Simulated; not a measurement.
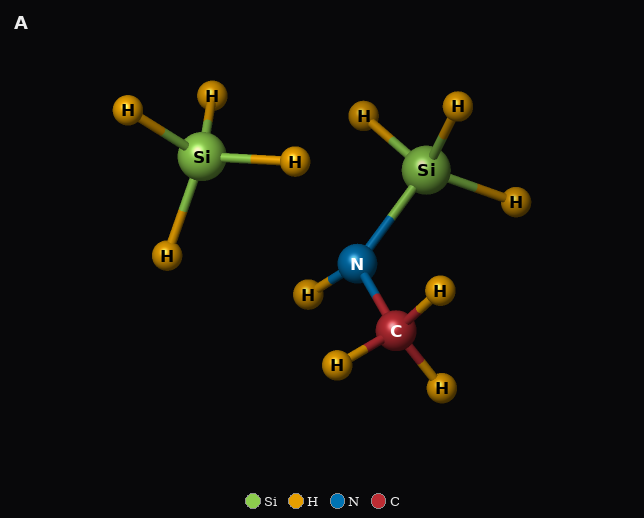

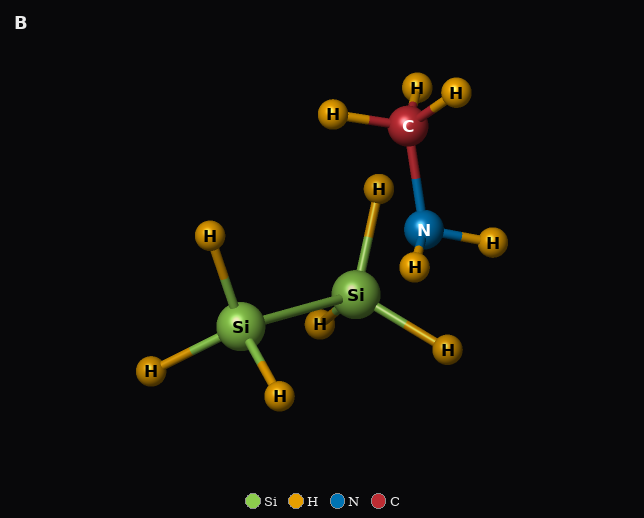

2 stationary structures of one formula. Geometries: PBE0-D4/def2-TZVP. Electronic energies: CCSD(T)/CBS (MP2 limit from def2-TZVPP and def2-QZVPP plus CCSD(T) − MP2), without zero-point energy. Each is one conformer, not always the lowest.

> Which is lowest in energy, and by how much?

A is lowest (a minimum); B lies 0.369 eV above it (a minimum).

Give E(B) − E(A) in eV at these levels too: ωB97M-V/def2-TZVPP; r2SCAN0-D4/def2-TZVPP; BHLYP-D4/def2-TZVPP; RHF/STO-3G; RHF-CCSD(T) (frozen core)/def2-TZVPP; PBE-QIDH (frozen core)/def2-TZVPP; CAM-B3LYP-D4/def2-TZVPP; ωB97X-V/def2-TZVPP.

| level | E(B) − E(A) (eV) |
| --- | --- |
| ωB97M-V/def2-TZVPP | +0.388 |
| r2SCAN0-D4/def2-TZVPP | +0.320 |
| BHLYP-D4/def2-TZVPP | +0.428 |
| RHF/STO-3G | +0.182 |
| RHF-CCSD(T) (frozen core)/def2-TZVPP | +0.369 |
| PBE-QIDH (frozen core)/def2-TZVPP | +0.324 |
| CAM-B3LYP-D4/def2-TZVPP | +0.418 |
| ωB97X-V/def2-TZVPP | +0.345 |

Time and hardware: 16 of the runs behind this (inputs of 15 atoms) took 0.1 s to 2.3 min of wall time each (median 3.7 s), on 8 threads of Arm Neoverse V1. The hosts were shared with other jobs. The program was a development build.
